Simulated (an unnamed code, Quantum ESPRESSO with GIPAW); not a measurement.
# ²⁹Si MAS NMR of amorphous B₄Si₁₃O₃₂, calculated

The model of amorphous boron-doped silica has 49 atoms (B₄Si₁₃O₃₂). It was melted and quenched by classical molecular dynamics and then relaxed with PBE. GIPAW shieldings (PBE, Quantum ESPRESSO) of its 13 Si atoms became shifts by a line fitted to 11 measured values of crystals (zero: tetramethylsilane), with a scatter of 1.4 ppm. The spectrum is drawn for fast spinning at 14.1 T, each atom's line broadened by 4 ppm.

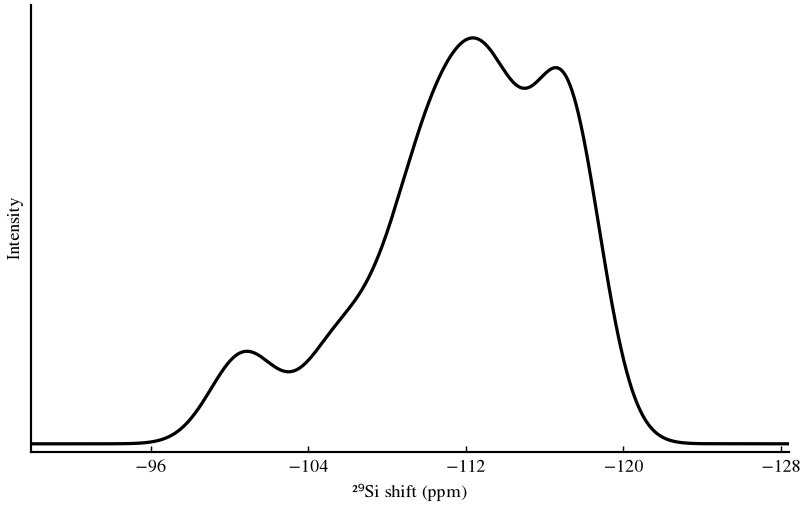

The isotropic shifts run from −100.8 to −117.6 ppm. Each atom has its own shift. A real glass has so many that they merge into a smooth band; with 13 atoms single humps mean little.

Measured cost of this study's runs, whether or not they are used above (PBE, Si13B4O32, 49 atoms), on shared hosts:

| program | run | k-mesh | cutoff | hardware | wall time |
| --- | --- | --- | --- | --- | --- |
| unnamed code | cell relaxation | 2×2×2 | 420 eV | 4 threads of Arm Neoverse V1 | 7.6 min |
| unnamed code | SCF and fields at the nuclei | 2×2×2 | 420 eV | 4 threads of Arm Neoverse V1 | 36 s |

Each time is that of one step. Some steps read the files of earlier runs, which need not all be listed here.

[This study's Quantum ESPRESSO runs used a patched development version (8.0dev).]
